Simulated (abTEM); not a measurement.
# Electron beams through MnS along [110]

MnS (space group Fm3̄m, No. 225), a = 5.041 Å. A parallel beam of 100 keV electrons enters along [110]; the intensities behind ever thicker crystals come from a multislice simulation (abTEM), averaged over 3 snapshots of vibrating atoms. Each diffracted beam stands for itself alone; its equivalents by symmetry are as strong.

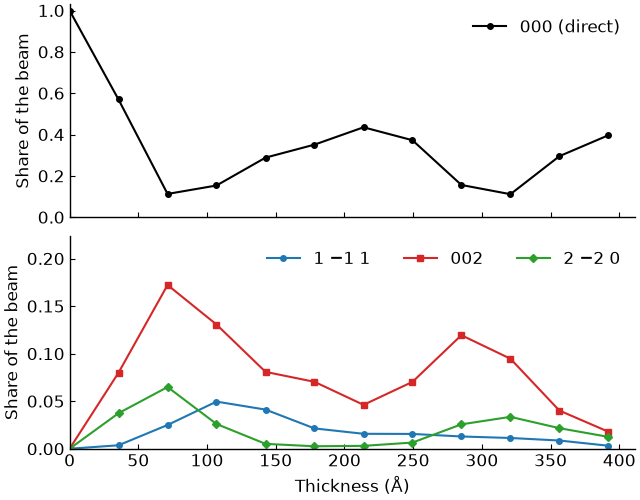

The direct beam falls to 11 % near 71 Å and is back at 44 % near 214 Å. Electrons scatter so strongly that those in the diffracted beams are scattered back again; in thick crystals intensity swings to and fro between the beams. The strongest diffracted beam, 002, reaches 17.2 % at 71 Å. The potential includes the change by bonding. With free atoms instead, the largest difference among the thicknesses shown is on 000 at 356 Å: 32.0 instead of 29.5 %.

The run (abTEM, diffraction pattern, MnS) took 56 s on 1 thread of Arm Neoverse V2, shared host.
